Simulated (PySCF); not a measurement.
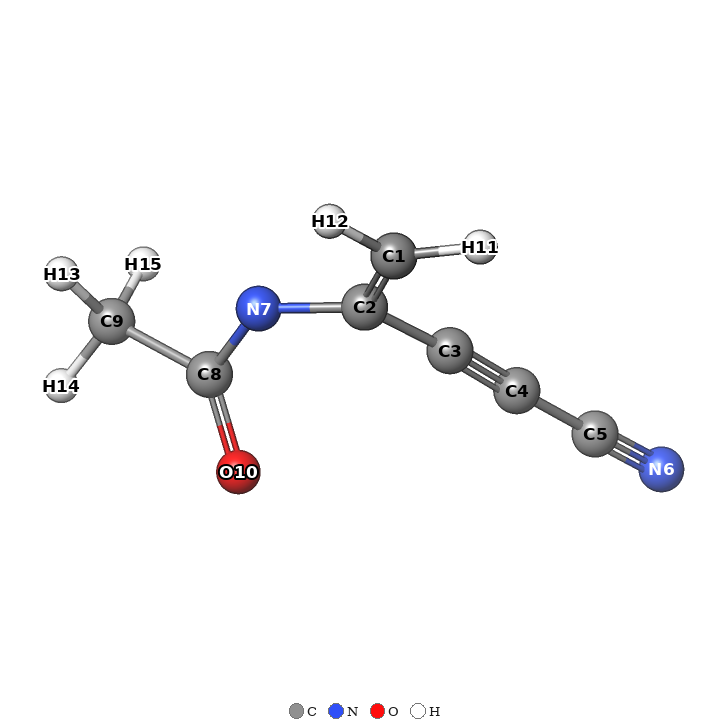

The species is neutral and a spin doublet. Computed geometry: GFN2-xTB optimisation. No frequency run is at hand to confirm it as a minimum. Computed with UKS B3LYP, pcH-1 on C H N O, non-relativistic (PySCF 2.14.0). Fermi-contact and spin-dipolar terms alone, no spin-orbit part.

Which nucleus has the largest dipolar (anisotropic) hyperfine coupling?

Answer. 13C at C1: principal values −50.3, −49.2, 99.5 MHz.

List the isotropic and dipolar parts for the nuclei with the largest dipolar parts, one of each equivalent set.

| atom | isotope | a_iso (MHz) | dipolar part (MHz) |
| --- | --- | --- | --- |
| C1 | 13C | 51.5 | −50.3, −49.2, 99.5 |
| O10 | 17O | −10.7 | −54.3, 24.0, 30.3 |
| N7 | 14N | 22.4 | −24.2, −23.4, 47.6 |
| H11 | 1H | −41.3 | −24.2, −1.5, 25.8 |
| C2 | 13C | −43.0 | −25.7, 9.7, 16.1 |
| H12 | 1H | −39.9 | −20.9, −2.6, 23.5 |
| C8 | 13C | −17.9 | −9.9, 1.7, 8.2 |
| C4 | 13C | −5.4 | −7.0, 1.8, 5.2 |

Cost: the PySCF run behind this (15 atoms in its input) took 1.7 min of wall time on one thread of Arm Neoverse V1, with a peak memory of 1 GiB. The host was shared with other jobs, which can slow a run.
